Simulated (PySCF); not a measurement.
**Run report: Pb⁺, atomic calculation**

Pb⁺, configuration 1s2 2s2 2p6 3s2 3p6 3d10 4s2 4p6 4d10 4f14 5s2 5p6 5d10 6s1 6p1 7s1, multiplicity 4. Computed at this level: unrestricted PBE, aug-cc-pVTZ-DK3, spin-free X2C-1e, Gaussian nucleus (PySCF).

### Input
```python
from pyscf import gto, scf, dft, mp, cc
import basis_set_exchange as bse
mol = gto.M(atom="Pb 0 0 0", charge=1, spin=3, symmetry="D2h",
            basis=gto.basis.parse(bse.get_basis("aug-cc-pVTZ-DK3", elements=["Pb"], fmt="nwchem")),
            nucmod="G")
mf = dft.UKS(mol, xc="PBE").sfx2c1e()
mf.irrep_nelec = {'Ag': (13, 11), 'B1g': (3, 3), 'B2g': (3, 3), 'B3g': (3, 3), 'Au': (1, 1), 'B1u': (6, 6), 'B2u': (7, 6), 'B3u': (6, 6)}
mf.kernel()
```

The script is an equivalent of what the driver set up; the driver started from orbitals of its own, so the log can be shorter than this script's would be, and it computed the properties (radii, ⟨L²⟩, response) afterwards. It held the occupations shell by shell, which the script's counts by irreducible representation don't always enforce.

Hardware: 1 CPU thread, shared host.

### Log (extracts)
```
damping factor = 0
level_shift factor = 0
DIIS = <class 'pyscf.scf.diis.CDIIS'>
diis_start_cycle = 1
diis_space = 10
diis_damp = 0
SCF conv_tol = 1e-09
SCF conv_tol_grad = None
number electrons alpha = 42  beta = 39
XC functionals = PBE
    J. P. Perdew, K. Burke, and M. Ernzerhof.,  Phys. Rev. Lett. 77, 3865 (1996)
    J. P. Perdew, K. Burke, and M. Ernzerhof.,  Phys. Rev. Lett. 78, 1396 (1997)
    J. P. Perdew, K. Burke, and M. Ernzerhof.,  Phys. Rev. Lett. 77, 3865 (1996)
    J. P. Perdew, K. Burke, and M. Ernzerhof.,  Phys. Rev. Lett. 78, 1396 (1997)
cycle= 1 E= -20883.3245163538  delta_E= -0.0133  |g|= 0.0341  |ddm|=    1
cycle= 2 E= -20883.3247242248  delta_E= -0.000208  |g|= 0.0263  |ddm|= 0.143
cycle= 3 E= -20883.3249265487  delta_E= -0.000202  |g|= 0.00116  |ddm|= 0.0724
cycle= 4 E= -20883.324935493  delta_E= -8.94e-06  |g|= 0.000336  |ddm|= 0.0307
cycle= 5 E= -20883.3249364796  delta_E= -9.87e-07  |g|= 3.76e-05  |ddm|= 0.0112
cycle= 6 E= -20883.3249364838  delta_E= -4.17e-09  |g|= 1.78e-06  |ddm|= 0.000949
cycle= 7 E= -20883.3249364838  delta_E= -1.82e-11  |g|= 2.39e-07  |ddm|= 7.7e-05
converged SCF energy = -20883.3249364838  <S^2> = 3.7511775  2S+1 = 4.0005887
```

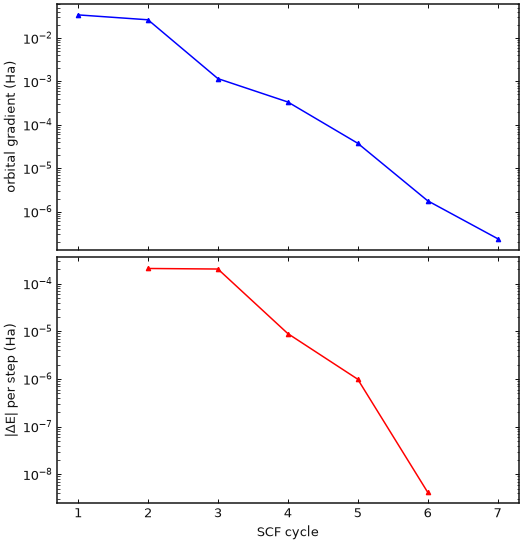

Figure 1. Convergence: orbital gradient and change of the energy from step to step (the smallest changes aren't drawn) against the SCF cycle. The residual falls at every step. It goes from 0.034 to 2.4×10⁻⁷ in 7 steps.

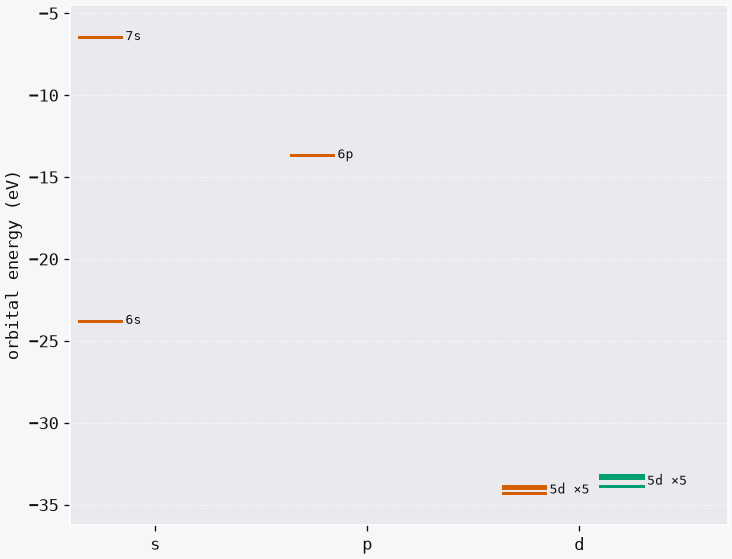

Figure 2. Orbital energies of the mean field, from the top down to −34.3 eV, by angular momentum, α spin at the left of each column and β at the right; ×n counts the orbitals under one label. Empty levels that the record names by l alone aren't drawn. The highest filled orbital is 7s α at −6.44 eV, the lowest empty one s β at −22.2 eV.

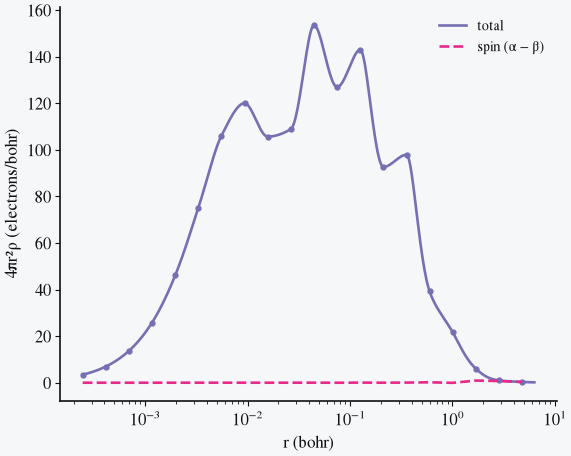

Figure 3. Spherically averaged radial density 4πr²ρ of the mean field and its spin part; markers are the stored points, which are sparse, and the line is a monotone interpolation between them. The largest stored value is 154 electrons/bohr at r = 0.045 bohr. Root-mean-square radii of the shells: 5s 0.907, 5p 1.04, 5d 1.39, 6s 2.31, 6p 2.97, 7s 5.67 bohr.

### Key numbers

| quantity | value |
| --- | --- |
| outcome | converged |
| total energy | −20883.3249 hartree |
| ⟨S²⟩ | 3.751 |
| ⟨L²⟩ | 2.10 |
| SCF iterations | 7 |
| CPU time | 35 s (integrals apart) |

### Remarks

The driver held the occupations shell by shell, and empty p levels lie below the filled 7s. Radii and densities are those of the two-component orbitals, without the picture-change correction, so the innermost s shells come out slightly too small (about 1 % for 1s near Z = 40, more for heavier atoms). This is not the ground configuration of the species. Limits: unstable response matrix: no polarizability.
